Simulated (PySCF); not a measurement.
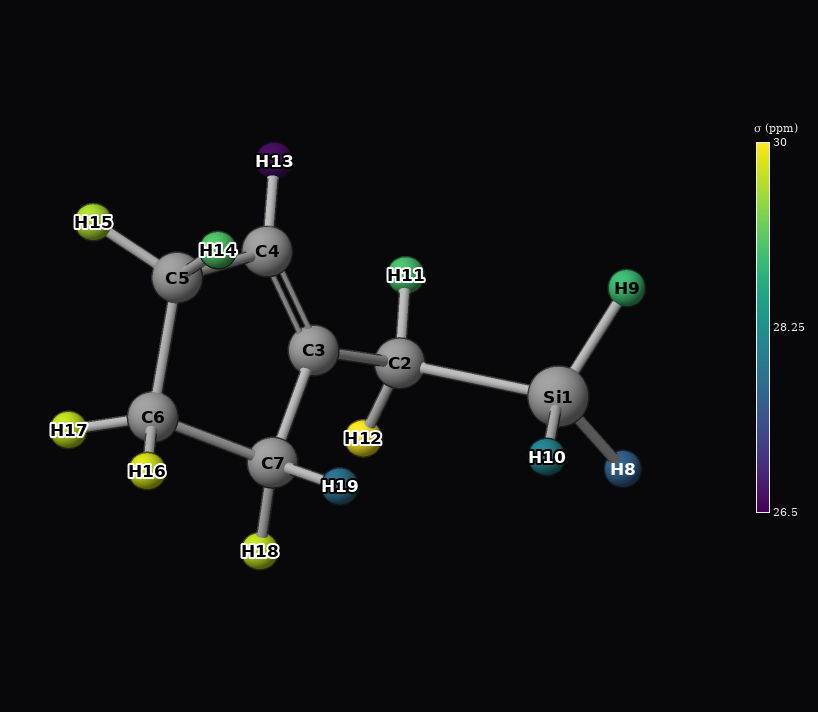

Atoms are coloured by their isotropic NMR shieldings (H only, the others grey). Geometry: a frame of a GFN2-xTB molecular-dynamics simulation, not a minimum. Properties computed with GIAO PBE0/pcSseg-1 NMR shielding, non-relativistic, gas phase (PySCF 2.14.0).

Which H atom is the most shielded (lowest chemical shift)?

H12 (29.99 ppm).

Which H atom is the least shielded (highest chemical shift)?

H13 (26.64 ppm).

How wide is the range of H shifts?

3.35 ppm.

Give the isotropic NMR shieldings of the H atoms atom by atom.

```json
{"atom": "H8", "σ (ppm)": "27.57"}
{"atom": "H9", "σ (ppm)": "28.91"}
{"atom": "H10", "σ (ppm)": "28.08"}
{"atom": "H11", "σ (ppm)": "29.00"}
{"atom": "H12", "σ (ppm)": "29.99"}
{"atom": "H13", "σ (ppm)": "26.64"}
{"atom": "H14", "σ (ppm)": "29.06"}
{"atom": "H15", "σ (ppm)": "29.56"}
{"atom": "H16", "σ (ppm)": "29.78"}
{"atom": "H17", "σ (ppm)": "29.69"}
{"atom": "H18", "σ (ppm)": "29.68"}
{"atom": "H19", "σ (ppm)": "27.79"}
```

Time and hardware: the PBE0/pcSseg-1 NMR shielding run behind this (19 atoms in its input) took 69 s of wall time on one thread (processor not recorded).
